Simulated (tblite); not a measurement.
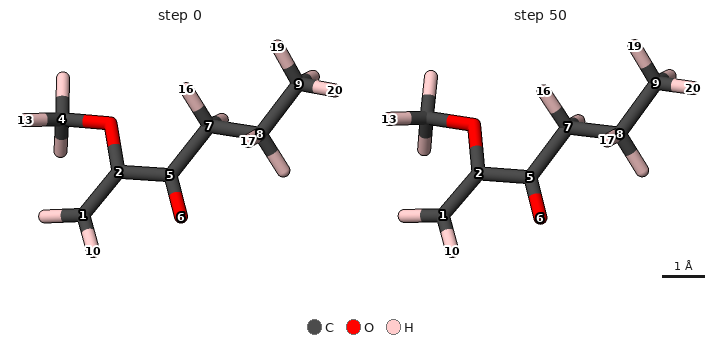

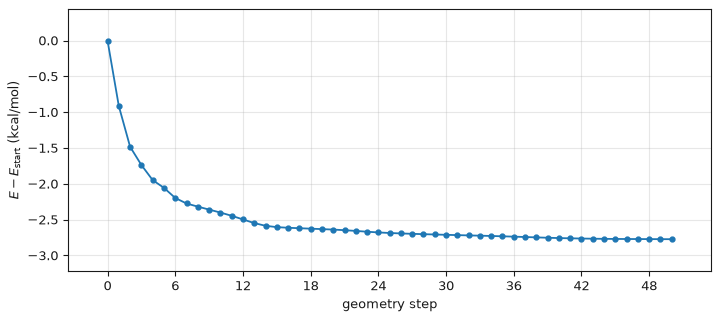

First and last geometry of a relaxation of C$_{7}$H$_{12}$O$_{2}$, with the history of the run. A stick model, seen at a tilt.

The calculation used GFN2-xTB geometry optimisation, gas phase in tblite. 

Question: Read the history and describe the run.

Answer: It converged. An H atom moves most after the best rigid fit: 0.22 Å. Largest moves by element: H 0.22 Å, C 0.13 Å, O 0.12 Å. Near-neighbour distances that change, for instance: C–O 1.386 → 1.361 Å, C–O 1.231 → 1.209 Å, C–H 1.093 → 1.075 Å, C–C 1.349 → 1.334 Å. Bond angles that change, for instance: O–C–C 116.9° → 113.3°, H–C–H 109.6° → 106.6°, H–C–H 111.7° → 109.2°. After 50 geometry steps the energy has fallen by 2.77 kcal/mol. The run took 0.42 s on 1 thread of Intel(R) Xeon(R) Processor @ 2.70GHz (shared host).
